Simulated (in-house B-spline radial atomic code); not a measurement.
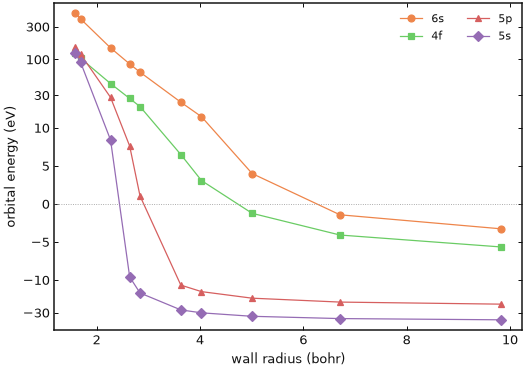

The neutral samarium atom in the configuration [Xe] 4f6 6s2. It is put inside a hard spherical wall of varying radius. Level of theory: non-relativistic LDA (Slater, VWN5), spherical fractional occupations, point nucleus, hard spherical wall, basis-set limit. Computed with an in-house B-spline radial code. The runs are spin-unpolarised. The plot shows the outer orbital energies, on a scale that is linear within ±10 eV and logarithmic beyond.

Question: Describe the level shifts under confinement.

Answer: The levels rise as the wall closes in: 6s goes from −3.26 eV at 9.83 bohr to 474.6 eV at 1.59 bohr and passes zero between 6.71 and 5.01 bohr. On compression 4f drops below 5p between 2.27 and 1.69 bohr and 4f drops below 5s between 1.69 and 1.59 bohr; in each crossing pair the level of higher l rises less. The fastest to rise is 6s (by 477.8 eV), the slowest 4f (by 128.3 eV): the wall presses hardest on the most extended orbitals.

Time and hardware: 10 timed runs behind this took 0.04 to 0.1 s of wall time each (median 0.05 s), on one thread (processor not recorded).
